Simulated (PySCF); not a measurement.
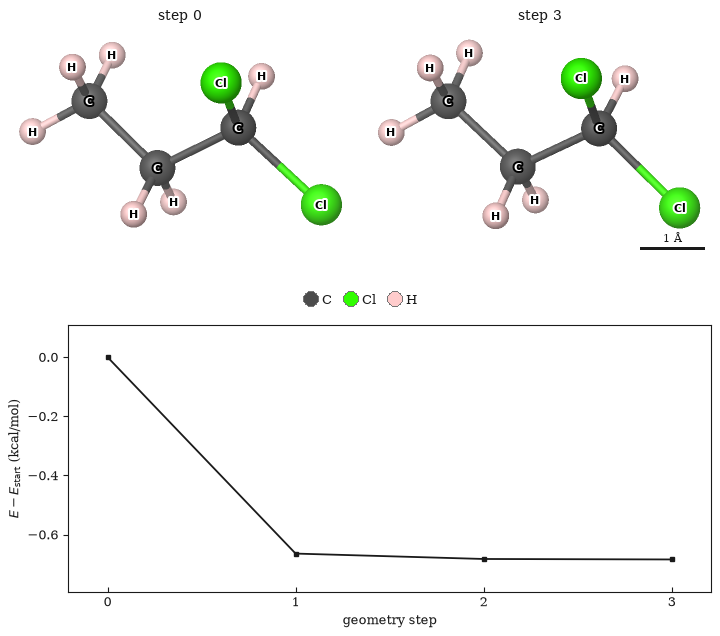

First and last geometry of a relaxation of C₃H₆Cl₂, with the history of the run. A ball-and-stick model, seen at a tilt.

The start comes from GFN2-xTB.

The calculation used PySCF, PBE0-D3(BJ)/def2-SVP geometry optimisation, gas phase. 

What do the curves and the structures tell?

It converged. Over 3 geometry steps the energy falls by 0.68 kcal/mol. The largest move after the best rigid fit is that of a Cl atom, 0.073 Å. Largest moves by element: Cl 0.073 Å, H 0.067 Å, C 0.024 Å. Near-neighbour distances that change, for instance: C–H 1.087 → 1.101 Å, C–Cl 1.780 → 1.786 Å, C–C 1.524 → 1.519 Å. Bond angles that change, for instance: C–C–C 111.4° → 113.6°. The run took about 40 core-seconds on a shared host.

```csv
step,"E − E(0), kcal/mol"
0,0.00
1,-0.66
2,-0.68
3,-0.68
```
